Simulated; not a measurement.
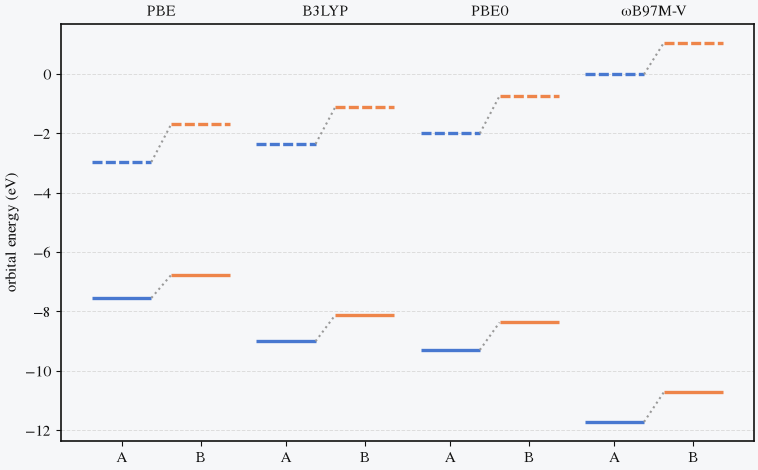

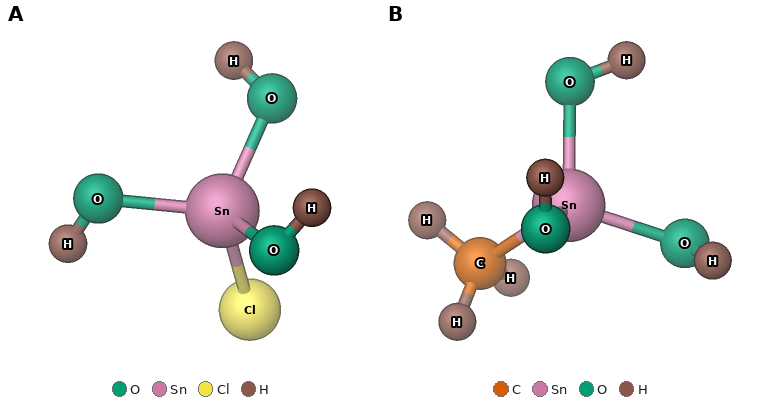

One change: A, SnH₃O₃Cl (SMILES [OH][Sn]([OH])([OH])[Cl]), becomes B, CH₆O₃Sn (SMILES [CH3][Sn]([OH])([OH])[OH]). Cl on Sn is replaced by CH₃. HOMO (solid) and LUMO (dashed) computed in def2-TZVPP at PBE0-D4/def2-TZVP geometries, both minima by their frequencies, gas phase. Empty levels above zero depend strongly on the basis.

What does the change do to HOMO and LUMO?

Answer. PBE: the HOMO rises by 0.77 eV, the LUMO rises by 1.27 eV, and the separation goes from 4.58 to 5.07 eV. B3LYP: the HOMO rises by 0.89 eV, the LUMO rises by 1.24 eV, and the separation goes from 6.65 to 7.00 eV. PBE0: the HOMO rises by 0.93 eV, the LUMO rises by 1.26 eV, and the separation goes from 7.29 to 7.63 eV. ωB97M-V: the HOMO rises by 1.00 eV, the LUMO rises by 1.06 eV, and the separation goes from 11.71 to 11.77 eV.

Do the functionals agree on the effect?

Answer. They agree on the direction for both levels; the HOMO shift lies between 0.77 and 1.00 eV and the LUMO shift between 1.06 and 1.27 eV, while the separations themselves differ by up to 7.1 eV between functionals.

Caveats: core potentials past krypton; spin-orbit coupling is left out, and with Sn it can shift these values.
